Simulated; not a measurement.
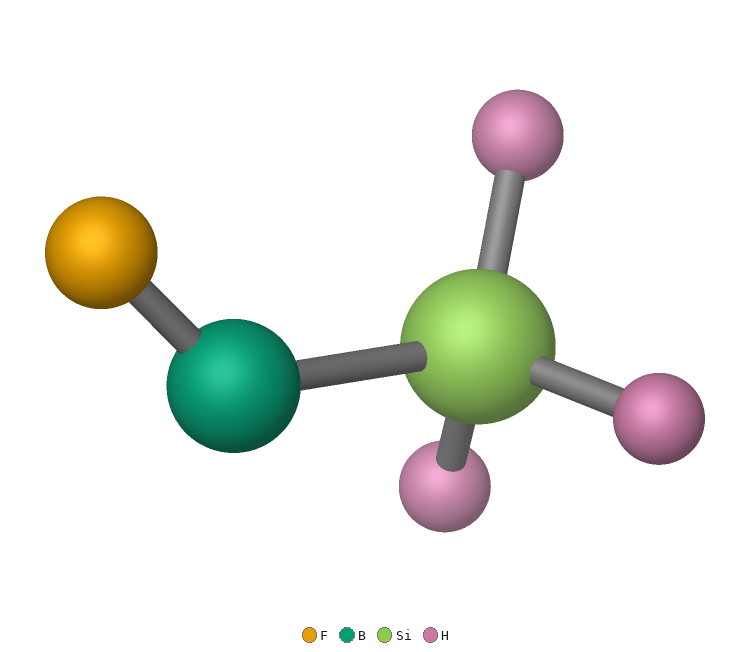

Charge 0, doublet. The computed structure is the end point of a PBE0-D4/def2-TZVP optimisation. No frequency run is at hand to confirm it as a minimum. Properties computed with UKS ωB97M-V/def2-TZVPP.

What does the calculation give?

The species is BFH₃Si (`F[B][SiH3]`).
- ⟨S²⟩ of the determinant: 0.752

Timing: the wB97M-V/def2-TZVPP run behind this (6 atoms in its input) took 9.5 s of wall time on 2 threads of Arm Neoverse V1. The host was shared, so the time is rough. The program was a development build.
